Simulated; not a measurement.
# States layer by layer in Y/W(100)

The density of states of Y/W(100), projected onto the atoms of each layer (PBE, 5 × 5 k-points in the plane). Symbols along the top name the layers, the dashed line is the Fermi level. The brightest or darkest 1 % of values share one colour.

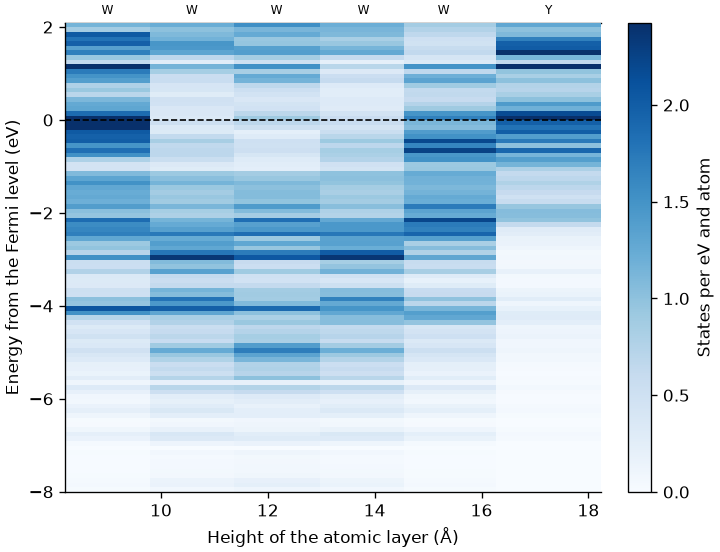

Within 1 eV of the Fermi level the W layer at 9.0 Å has the most states, 1.55 per eV and atom, and the W layer at 10.6 Å the fewest, 0.49. There is one Y atom to 20.0 Å² of surface. Y sits on the upper face alone, in hollows; whether it would rather sit elsewhere isn't told here. The lower face is bare. Only some of the empty bands were computed, so the map stops below the last of them and may lack states near its top. Spin–orbit coupling is left out.

The run (relaxation of atoms and DOS, PBE, YW10, 22 atoms, k-mesh 5×5×1, cutoff 420 eV) took 7.5 min on 4 threads of Intel Xeon Platinum 8259CL at 2.50GHz (Skylake/Cascade Lake), shared host.
